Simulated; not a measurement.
# What (KCl)2(SnTe)1 [001] superlattice, started as rocksalt type distorts into

Which phase does (KCl)2(SnTe)1 [001] superlattice, started as rocksalt type fall into along its unstable mode, and how much energy does it gain?

Calculated with an electronic-structure code; DFT PBEsol, scalar-relativistic, plane waves, PAW.

The structure was built from a prototype and need not be the compound's stable phase.

## (1) The starting structure

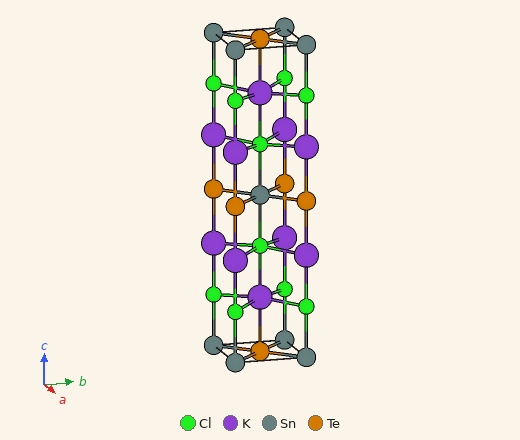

The cell as given, slightly off an axis (chlorine green, potassium purple, tin teal, tellurium orange). This picture shows the conventional cell, with its axes. Some periodic images of atoms are drawn too.

## (2) Linear response at the zone centre

The cell comes from relaxations at this level that are not shown. The zone centre is the only wavevector solved here; it holds the modes that light can see, as far as symmetry allows. No field response is asked.

input.yaml

```yaml
crystal:
  lattice:
    - [3.1247977111, 3.1247977111, 0.0]
    - [-3.1247977111, 3.1247977111, 0.0]
    - [3.1247977111, 0.0, 9.5877745561]
  atoms:
    - { symbol: Cl, position: [0.5043161203, 0.4956838797, -0.0086322405] }
    - { symbol: Cl, position: [0.8290172131, 0.1709827869, 0.3419655739] }
    - { symbol: K, position: [-0.0064938357, 0.0064938357, 0.0129876715] }
    - { symbol: K, position: [0.3398271691, 0.6601728309, 0.3203456619] }
    - { symbol: Sn, position: [0.6666666667, 0.3333333333, 0.6666666667] }
    - { symbol: Te, position: [0.1666666667, 0.8333333333, 0.6666666667] }
kpoints:
  mp_grid: { grid: [8, 8, 8] }
hamiltonian:
  xc: pbesol
scf:
  occupations: { method: fixed }
output:
  eigenvalues: true
phonons:
  method: dfpt
```

On the command line:

```console
$ dft run input.yaml --threads 8 --pin off --max-ram 14336MiB --backend cpu --events-out ev --progress --plain --runs-dir out
```

Numbers of over 12 decimals in the logs are rounded to 6 here.

What it wrote:

```text
Warning: crystal.symmetry: narrowed to the stabiliser of the run's FFT grids — unitary ops 16 → 4. A phonons.method: dfpt run fills in the rows of the dynamical matrix that it does not solve by its symmetry operations, which is exact only for operations that map its FFT grids onto themselves: filled in by any other, the frequencies could depend on the order in which like atoms are typed, or, by more than the grids' own error, on where the crystal sits among the grids' points. Excluded: 12 operations. The run can therefore solve more perturbations, solve them on more k-points, or both, and cost more. [rest of the remark cut]
Engine: dft, x86_64-unknown-linux-gnu
Pseudopotentials: kind: paw
Pseudopotential: Cl, paw, valence charge 7, recommended cutoff 420 eV (normal), Cl.paw
Pseudopotential: K, paw, valence charge 9, recommended cutoff 420 eV (normal), K.paw
Pseudopotential: Sn, paw, valence charge 14, recommended cutoff 420 eV (normal), Sn.paw
Pseudopotential: Te, paw, valence charge 16, recommended cutoff 420 eV (normal), Te.paw
Functional definition: PBEsol
  exchange = pbesol_x
  correlation = pbesol_c
Crystal: 6 atoms, lattice volume = 187.237 Å³
Basis set: ecut = 420 eV, 3697 PW (Γ), exchange–correlation on 60×60×144 points (8 copies of the dense FFT grid, shifted against one another)
Bands: 38, of which v1, the nominal top of the filled ones, is band 31 counted from 1 (30 counted from 0)
Symmetry: 16 space group operations
k-points: 150 of 512 (irreducible under 2 space group operations, time reversal used)
Non-local potential: Cl, projectors of the file, l = 0: 2, l = 1: 2, l = 2: 2
Non-local potential: K, projectors of the file, l = 0: 3, l = 1: 2, l = 2: 2
Non-local potential: Sn, projectors of the file, l = 0: 2, l = 1: 2, l = 2: 2, l = 3: 2
Non-local potential: Te, projectors of the file, l = 0: 2, l = 1: 2, l = 2: 2, l = 3: 2
PAW form: soft (Blöchl's): semilocal exchange-correlation on the pseudo side does not see the compensation charge
PAW frozen core: Cl, regenerated for the run's functional, and the local potential with it (the file was generated under x = pbe(κ = 0.804, μ = 0.219515), c = pbe(β = 0.066725))
PAW frozen core: K, regenerated for the run's functional, and the local potential with it (the file was generated under x = pbe(κ = 0.804, μ = 0.219515), c = pbe(β = 0.066725))
PAW frozen core: Sn, regenerated for the run's functional, and the local potential with it (the file was generated under x = pbe(κ = 0.804, μ = 0.219515), c = pbe(β = 0.066725))
PAW frozen core: Te, regenerated for the run's functional, and the local potential with it (the file was generated under x = pbe(κ = 0.804, μ = 0.219515), c = pbe(β = 0.066725))
PAW one-centre angular grid: Cl, 110 points (default); XC on 64 Gauss nodes
PAW one-centre angular grid: K, 110 points (default); XC on 64 Gauss nodes
PAW one-centre angular grid: Sn, 590 points (default); XC on 64 Gauss nodes
PAW one-centre angular grid: Te, 590 points (default); XC on 64 Gauss nodes
Initial density: superposition of atomic densities (neutral atoms: chi_scale 0, normalization atom), corrected by the library's trained network
Initial wavefunctions: pseudopotential atomic-orbital guess
Functional: x = pbesol(κ = 0.804, μ = 0.123457), c = pbesol(β = 0.046)
SCF iter   1: F=—  HF=-18012.698797 eV  |F-HF|=—  |Δ(HF+E_count)|=         —  Δρ=4.20e-3  dr2=9.03e-2  ethr=1.77e-3  ⟨swp⟩=5.1  Hψ=21689  notcnv=0  defer=673
preconditioner: auto → Resta (q_TF=auto, 2.269 Å⁻¹)  ε∞=2.9  [insulator: Δε(μ)=0.463 eV  Ē_g=11.990 eV  n_scr=42 (ndim 8)  ℏωp=16.7 eV  f_vac=0.078  ε∞_Penn≈2.9]
SCF iter   2: F=—  HF=-18012.672932 eV  |F-HF|=—  |Δ(HF+E_count)|=   2.59e-2  Δρ=1.50e-3  dr2=1.15e-2  ethr=1.46e-4  ⟨swp⟩=2.6  Hψ=8301  notcnv=0  defer=749
SCF iter   3: F=—  HF=-18012.669354 eV  |F-HF|=—  |Δ(HF+E_count)|=   3.58e-3  Δρ=4.83e-4  dr2=1.07e-3  ethr=1.85e-5  ⟨swp⟩=3.7  Hψ=8014  notcnv=0  defer=749
SCF iter   4: F=—  HF=-18012.669133 eV  |F-HF|=—  |Δ(HF+E_count)|=   2.21e-4  Δρ=1.35e-4  dr2=4.84e-5  ethr=1.72e-6  ⟨swp⟩=2.3  Hψ=7372  notcnv=0  defer=749
SCF iter   5: F=—  HF=-18012.669144 eV  |F-HF|=—  |Δ(HF+E_count)|=   1.09e-5  Δρ=4.57e-5  dr2=4.71e-6  ethr=7.81e-8  ⟨swp⟩=2.0  Hψ=10018  notcnv=0  defer=723
SCF iter   6: F=—  HF=-18012.669146 eV  |F-HF|=—  |Δ(HF+E_count)|=   2.00e-6  Δρ=8.98e-6  dr2=2.48e-7  ethr=7.60e-9  ⟨swp⟩=2.5  Hψ=9837  notcnv=0  defer=546
SCF iter   7: F=—  HF=-18012.669146 eV  |F-HF|=—  |Δ(HF+E_count)|=   2.67e-7  Δρ=2.70e-6  dr2=1.59e-8  ethr=3.99e-10  ⟨swp⟩=2.0  Hψ=7053  notcnv=0  defer=552
SCF iter   8: F=—  HF=-18012.669146 eV  |F-HF|=—  |Δ(HF+E_count)|=   1.70e-8  Δρ=7.72e-7  dr2=1.66e-9  ethr=2.57e-11  ⟨swp⟩=2.0  Hψ=8968  notcnv=0  defer=551
SCF iter   9: F=—  HF=-18012.669146 eV  |F-HF|=—  |Δ(HF+E_count)|=  4.80e-10  Δρ=2.28e-7  dr2=1.26e-10  ethr=2.68e-12  ⟨swp⟩=2.0  Hψ=10018  notcnv=0  defer=551
SCF iter  10: F=-18012.669146 eV  HF=-18012.669146 eV  |F-HF|=1.82e-11  |Δ(HF+E_count)|=  1.56e-10  Δρ=6.84e-8  dr2=1.06e-11  ethr=1.00e-12  ⟨swp⟩=17.0  Hψ=41493  notcnv=0
SCF 1 converged in 10 iterations: F = -18012.669146 eV  dr2 = 1.06e-11
  greatest PAW one-centre occupation: 0.998 electrons in one spin orbital (limit 2), on the Te atom at site 5 (counted from 0), in its partial waves of l = 2
DFPT response loops at Γ: preconditioner auto → Resta (q_TF=auto, 2.269 Å⁻¹)  ε∞=11.3 (no band partly filled); β = 1.00, the filter's whole step (`scf.mixing.beta` (0.50) is not read by the response loops at its default; to damp them type it under 1.00, their step now; it binds the ground state too); Broyden in place of MSR1
SCF converged after 10 iterations
Free energy (F): -18012.669146 eV
Harris-Foulkes:  -18012.669146 eV  (|F-HF|=1.82e-11)
Internal energy: -18012.669146 eV  (E = F + TS)
E sigma→0 (E₀):  -18012.669146 eV
Fermi energy:    6.106042 eV
--- Per-component energies (eV) ---
  E_band       = -665.086945
  E_kinetic    = 1196.730214
  E_local      = -4698.542289  (includes V_loc(G=0)·N_el)
  E_nonlocal   = -253.904344
  E_hartree    = 2322.825641
  E_xc         = -983.206509
  E_vxc        = -772.915290  (∫ρ·V_xc dr)
  E_paw        = -11453.181815  (= ΣΔE_a)
  E_vpaw       = -782.106526  (= ΣTr[D̂ρ^β])
  E_aug_tail   = -0.000001  (compensation charges beyond the density's cutoff)
  E_ewald      = -4144.422332
  E_core_change = 1.032289  (= ΣΔE_core)
  E_smearing   = -0.000000  (= −TS)
  E_closure    = -0.000000  (closes the sum)
  Σ components = -18012.669146   (vs F -18012.669146, Δ=0.00e0)
--- Band table (eV; the first three rows and the last of 150) ---
  k-point 0: bands = [... 27 lower, 2.2695, 3.4108, 3.4108, 3.7970, 8.0016, 8.3237, 8.9974, 9.0528, ... 3 higher]
  k-point 1: bands = [... 27 lower, 2.2915, 3.4084, 3.4084, 3.7505, 7.9647, 8.4449, 8.8771, 9.2113, ... 3 higher]
  k-point 2: bands = [... 27 lower, 2.3559, 3.4027, 3.4027, 3.6294, 7.9484, 8.6815, 8.7728, 9.4284, ... 3 higher]
  k-point 149: bands = [... 27 lower, 2.0491, 2.1851, 2.3448, 4.3172, 7.5854, 8.6320, 9.4355, 9.4783, ... 3 higher]
--- Phonons (Γ-DFPT): 12 representative perturbations + reference, on 150 of 512 k-points (Σ response iterations 39) ---
  ASR residual: 5.182e-5 → 0.000e0 eV/Å²; symmetrization residual: 2.059e-5 eV/Å²
  The last average, over the group as it would stand without the narrowing to the FFT grids, took up to 7.455e-6 eV/Å² of the zone centre's force constants
  ASR residual per site (eV/Å²): 4.25e-5 4.25e-5 3.79e-5 3.79e-5 5.18e-5 3.09e-5
  Γ frequencies (cm⁻¹): -56.22 -56.22 0.00 0.00 0.00 38.45 39.68 39.68 50.23 50.23 80.63 127.29 137.85 137.85 139.35 139.35 143.19 146.53
  non-analytic LO–TO correction: not included (Born effective charges unavailable; polar crystals: no LO–TO splitting at Γ)
```

Elapsed: 98 s, on 8 threads of AMD EPYC 9R14 (Zen 4), shared host; peak memory 3.7 GiB; 11 min of CPU time.

Numbers from this step:

* gap on the k-mesh: 0.4720 eV
* volume per atom: 31.21 Å³
* sum-rule residual before enforcement: 5.18e-5 eV/Å²
* point group: 4/mmm
* highest optical mode at the zone centre (no LO-TO term): 146.5 cm⁻¹
* lowest optical zone-centre mode: -56.22 cm⁻¹

Without the LO-TO term. Patterns of degenerate modes are one choice out of their space. The modes at Γ (shares of kinetic energy by element, %) (negative means imaginary):

| mode | frequency (cm⁻¹) | symmetry | Cl % | K % | Sn % | Te % |
| --- | --- | --- | --- | --- | --- | --- |
| 1 | -56.2 | Eu | 1 | 1 | 42 | 56 |
| 2 | -56.2 | Eu | 1 | 1 | 42 | 56 |
| 3 | 0.0 | acoustic | 18 | 20 | 30 | 32 |
| 4 | 0.0 | acoustic | 18 | 20 | 30 | 32 |
| 5 | 0.0 | acoustic | 18 | 20 | 30 | 32 |
| 6 | 38.5 | A2u | 50 | 2 | 48 | 0 |
| 7 | 39.7 | Eu | 23 | 38 | 27 | 11 |
| 8 | 39.7 | Eu | 23 | 38 | 27 | 11 |
| 9 | 50.2 | Eg | 44 | 56 | 0 | 0 |
| 10 | 50.2 | Eg | 44 | 56 | 0 | 0 |
| 11 | 80.6 | A2u | 27 | 2 | 21 | 51 |
| 12 | 127.3 | A1g | 76 | 24 | 0 | 0 |
| 13 | 137.8 | Eu | 58 | 41 | 0 | 0 |
| 14 | 137.8 | Eu | 58 | 41 | 0 | 0 |
| 15 | 139.3 | Eg | 56 | 44 | 0 | 0 |
| 16 | 139.3 | Eg | 56 | 44 | 0 | 0 |
| 17 | 143.2 | A2u | 6 | 76 | 1 | 17 |
| 18 | 146.5 | A1g | 24 | 76 | 0 | 0 |

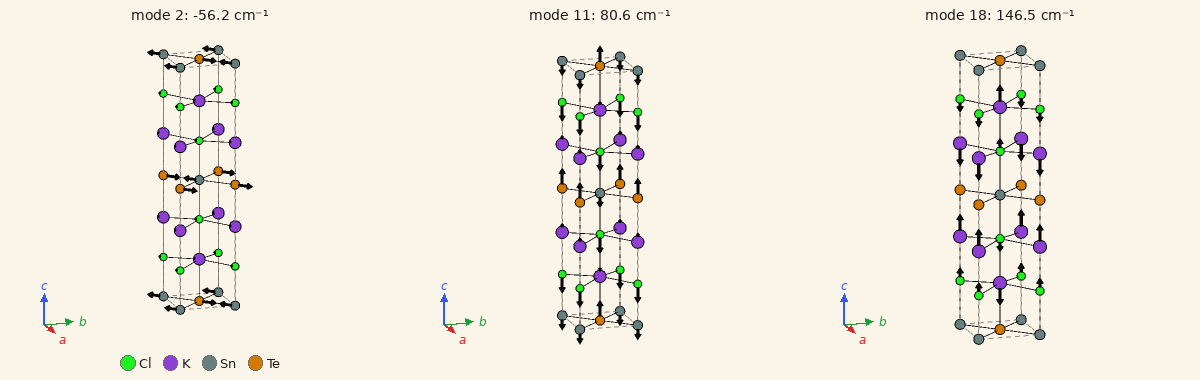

Displacement patterns of modes 2, 11 and 18 at Γ; arrows are exaggerated. Some periodic images of atoms are drawn too.

Before it was imposed, the acoustic sum rule was missed by 5.2e-5 eV/Å². Small misses are needed for a sound result but don't prove that mesh and cutoff are converged. The lowest optical mode is imaginary, 56.2i cm⁻¹, so the energy falls along it.

## (3) The mode frozen in, largest atomic shift 0 Å

The mode followed lies at Γ with frequency 56.2i cm⁻¹ and is 2-fold degenerate, the softest among the wavevectors solved. At small amplitude the distorted cell has space group no. 8 by a symmetry search on the positions. The undistorted cell that holds it gives the zero of energy on the same k mesh.

input.yaml

```yaml
crystal:
  lattice:
    - [3.1247977111, 3.1247977111, 0.0]
    - [-3.1247977111, 3.1247977111, 0.0]
    - [3.1247977111, 0.0, 9.5877745561]
  atoms:
    - { symbol: Cl, position: [0.5043161203, 0.4956838797, 0.9913677595] }
    - { symbol: Cl, position: [0.8290172131, 0.1709827869, 0.3419655739] }
    - { symbol: K, position: [0.9935061643, 0.0064938357, 0.0129876715] }
    - { symbol: K, position: [0.3398271691, 0.6601728309, 0.3203456619] }
    - { symbol: Sn, position: [0.6666666667, 0.3333333333, 0.6666666667] }
    - { symbol: Te, position: [0.1666666667, 0.8333333333, 0.6666666667] }
kpoints:
  mp_grid: { grid: [8, 8, 8] }
hamiltonian:
  xc: pbesol
scf:
  occupations: { method: gaussian, width: 0.02 }
output:
  forces: true
  stress: true
  eigenvalues: true
```

What it wrote:

```text
[...]
Crystal: 6 atoms, lattice volume = 187.237 Å³
Basis set: ecut = 420 eV, 3697 PW (Γ), exchange–correlation on 60×60×144 points (8 copies of the dense FFT grid, shifted against one another)
Bands: 38, of which v1, the nominal top of the filled ones, is band 31 counted from 1 (30 counted from 0)
Symmetry: 16 space group operations
[...]
k-points: 59 of 512
[...]
k-point 0: bands = [... 27 lower, 2.2695, 3.4108, 3.4108, 3.7970, 8.0015, 8.3237, 8.9975, 9.0528, ... 2 higher]
  k-point 1: bands = [... 27 lower, 2.2915, 3.4084, 3.4084, 3.7505, 7.9646, 8.4449, 8.8771, 9.2113, ... 2 higher]
  k-point 2: bands = [... 27 lower, 2.3559, 3.4028, 3.4028, 3.6294, 7.9483, 8.6815, 8.7728, 9.4284, ... 2 higher]
  k-point 58: bands = [... 27 lower, 2.1332, 2.1332, 2.3386, 4.3229, 7.5744, 8.8503, 8.8503, 10.3195, ... 2 higher]
[key lines of the parts left out:]
SCF converged after 7 iterations
Free energy (F): -18012.669146 eV
Fermi energy:    6.342521 eV
P = ⅓ Tr σ = -0.0001 GPa (-0.001 kbar)
```

Run time: 2.1 s. Hardware: 8 threads; peak memory 0.89 GiB; 14 s of CPU time.

Numbers from this step:

* pressure: -1.37e-4 GPa
* energy from the undistorted cell: 0 meV/atom

At this level the gap is 0.47 eV on the k-mesh of the self-consistent run, which can miss the band edges.

## (4) The mode frozen in, largest atomic shift 0.08 Å

The atoms are moved along the unstable eigenvector, the largest shift by 0.08 Å, with the cell fixed.

input.yaml, the sections that differ from step 3:

```yaml
crystal:
  lattice:
    - [3.1247977111, 3.1247977111, 0.0]
    - [-3.1247977111, 3.1247977111, 0.0]
    - [3.1247977111, 0.0, 9.5877745561]
  atoms:
    - { symbol: Cl, position: [0.5053575204, 0.4932404034, 0.9913677595] }
    - { symbol: Cl, position: [0.8300586132, 0.1685393106, 0.3419655739] }
    - { symbol: K, position: [0.9944520868, 0.0042743821, 0.0129876715] }
    - { symbol: K, position: [0.3407730916, 0.6579533774, 0.3203456619] }
    - { symbol: Sn, position: [0.6730508553, 0.3183538717, 0.6666666667] }
    - { symbol: Te, position: [0.1595689376, 0.8499870017, 0.6666666667] }
# kpoints, hamiltonian, scf, output: as in step 3
```

What it wrote:

```text
[...]
Crystal: 6 atoms, lattice volume = 187.237 Å³
Basis set: ecut = 420 eV, 3697 PW (Γ), exchange–correlation on 60×60×144 points (8 copies of the dense FFT grid, shifted against one another)
Bands: 38, of which v1, the nominal top of the filled ones, is band 31 counted from 1 (30 counted from 0)
Symmetry: 2 space group operations
[...]
k-point 0: bands = [... 27 lower, 2.2761, 3.3796, 3.4432, 3.7813, 8.0013, 8.3416, 8.8500, 9.0513, ... 2 higher]
  k-point 1: bands = [... 27 lower, 2.2966, 3.3772, 3.4407, 3.7354, 7.9683, 8.4586, 8.7808, 9.1547, ... 2 higher]
  k-point 2: bands = [... 27 lower, 2.3573, 3.3714, 3.4349, 3.6161, 7.9554, 8.6908, 8.6919, 9.3430, ... 2 higher]
  k-point 149: bands = [... 27 lower, 2.0382, 2.1836, 2.3935, 4.2937, 7.5783, 8.6366, 9.4327, 9.5007, ... 2 higher]
[key lines of the parts left out:]
SCF converged after 7 iterations
Free energy (F): -18012.673859 eV
Fermi energy:    6.339107 eV
P = ⅓ Tr σ = 0.1128 GPa (1.128 kbar)
```

It took 7.4 s on 8 threads; peak memory 1.2 GiB.

Numbers from this step:

```
pressure                         : 0.1128 GPa
gap on the k-mesh                : 0.5621 eV
energy from the undistorted cell : -0.785 meV/atom
```

The energy, extrapolated to zero smearing, is -0.79 meV/atom against the undistorted cell.

The run ends at a pressure of 0.11 GPa, with forces up to 0.028 eV/Å.

## (5) Energy along the mode, all amplitudes (two of the runs are shown above)

An imaginary frequency means negative curvature, so the energy should fall and then rise again as anharmonic terms take over.

Numbers from this step:

```yaml
depth_at_the_lowest_point_sampled: 0.785 meV/atom
largest_atomic_shift_at_that_point: 0.08 Å
```

Energy from the parent against largest atomic shift:

```
largest atomic shift (Å)  energy from the parent (meV/atom)
                  0.0000                                  0
                  0.0400                             -0.308
                  0.0800                             -0.785
                  0.1400                              0.571
                  0.2200                               13.3
```

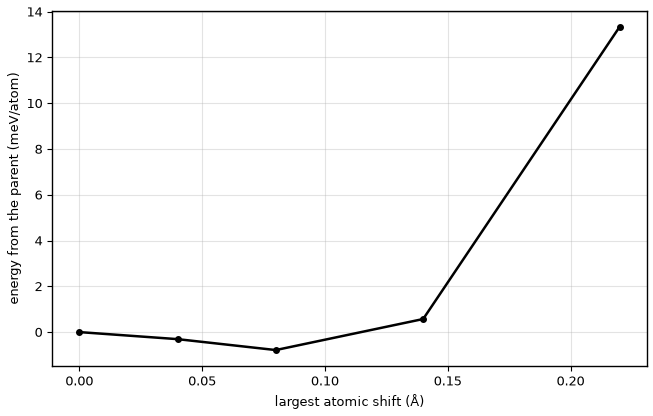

Energy from the parent, plotted against largest atomic shift.

Displacement at unit largest shift by atom:

| atom | x (Å) | y (Å) | z (Å) | size |
| --- | --- | --- | --- | --- |
| Cl1 | 0.14 | -0.06 | 0.00 | 0.15 |
| Cl2 | 0.14 | -0.06 | 0.00 | 0.15 |
| K3 | 0.12 | -0.05 | 0.00 | 0.13 |
| K4 | 0.12 | -0.05 | 0.00 | 0.13 |
| Sn5 | 0.83 | -0.34 | 0.00 | 0.90 |
| Te6 | -0.93 | 0.37 | 0.00 | 1.00 |

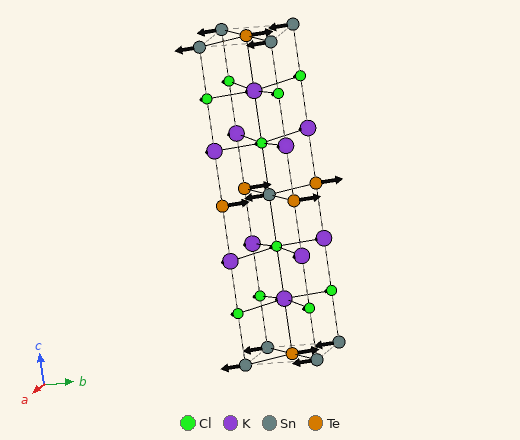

Displacement at unit largest shift as arrows, the longest 1.00 Å. Some periodic images of atoms are drawn too.

The lowest of the steps tried is at 0.08 Å, 0.785 meV/atom below the parent; the bottom of the well need not coincide with a step.

(Part 1 of 2 ends here.)

[Logs are printed without paths, hosts, clocks, repeated set-up lines and the standing remarks that a program may print on its own settings, such as how far it seeks lower states.]

[Hosts, paths, dates, database ids (printed as entryN), source tags and the programs' standing remarks are cut or masked in the printed files.]
